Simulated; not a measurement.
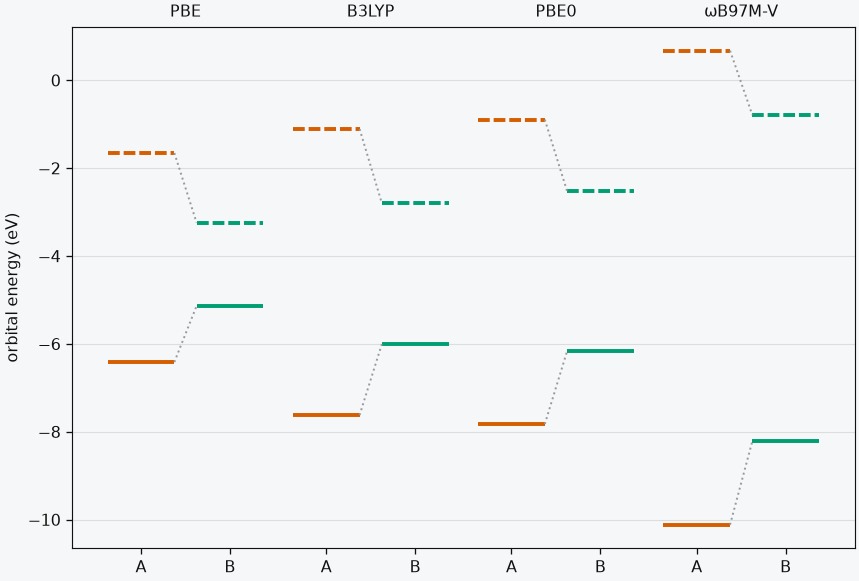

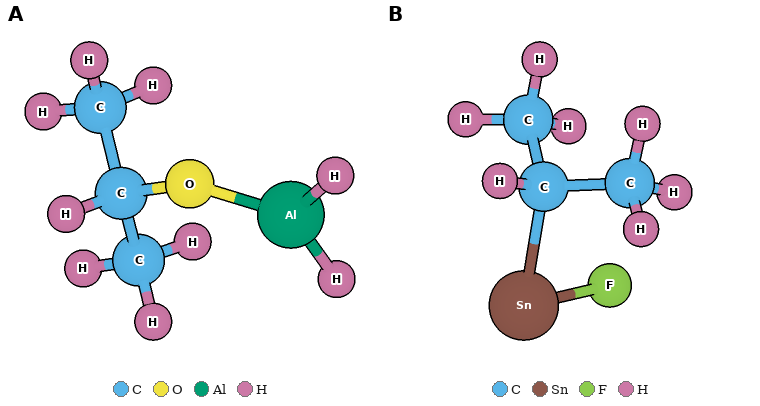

One change: A, C₃H₉AlO (SMILES CC(C)[O][AlH2]), becomes B, C₃H₇FSn (SMILES C[CH](C)[Sn][F]). AlH₂O (bound through O) on C is replaced by SnF (bound through Sn). HOMO (solid) and LUMO (dashed) computed in def2-TZVPP at PBE0-D4/def2-TZVP geometries, both minima by their frequencies, gas phase. Empty levels above zero depend strongly on the basis.

Question: What does the change do to HOMO and LUMO?

Answer: PBE: the HOMO rises by 1.28 eV, the LUMO falls by 1.59 eV, and the separation goes from 4.76 to 1.90 eV. B3LYP: the HOMO rises by 1.61 eV, the LUMO falls by 1.69 eV, and the separation goes from 6.51 to 3.21 eV. PBE0: the HOMO rises by 1.66 eV, the LUMO falls by 1.63 eV, and the separation goes from 6.93 to 3.65 eV. ωB97M-V: the HOMO rises by 1.90 eV, the LUMO falls by 1.46 eV, and the separation goes from 10.79 to 7.43 eV.

Question: Do the functionals agree on the effect?

Answer: They agree on the direction for both levels; the HOMO shift lies between 1.28 and 1.90 eV and the LUMO shift between −1.69 and −1.46 eV, while the separations themselves differ by up to 6.0 eV between functionals.

Caveats: core potentials past krypton; spin-orbit coupling is left out, and with Sn it can shift these values; one conformer of each flexible molecule.
